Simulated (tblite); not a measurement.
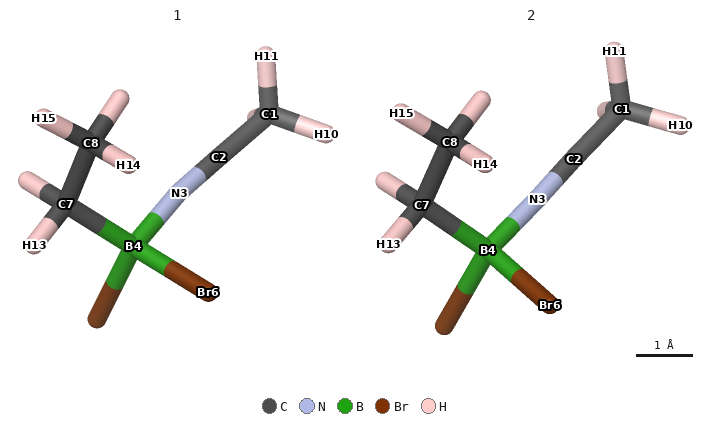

Two geometries of C₄H₈BBr₂N, drawn at one scale. One is the start of a relaxation, the other its converged end. A stick model, seen from a free direction.

All numbers below come from GFN2-xTB geometry optimisation, gas phase in tblite 0.8.0. 

Question: Which one is relaxed?

Answer: Structure 1 is the relaxed one. A Br atom moves most after the best rigid fit: 0.34 Å. By element the largest moves are Br 0.34 Å, H 0.18 Å, N 0.14 Å, C 0.13 Å, B 0.07 Å. Among the contacts that change: C–C 1.466 → 1.416 Å, C–H 1.115 → 1.091 Å, B–Br 2.007 → 2.017 Å, B–C 1.613 → 1.621 Å. Bond angles that change, for instance: N–B–Br 108.9° → 103.1°, C–N–B 178.2° → 172.8°, N–B–Br 109.0° → 103.6°. After 62 geometry steps the energy has fallen by 4.41 kcal/mol. The run took 0.84 s on 1 thread of Arm Neoverse N1, with other jobs on the host.
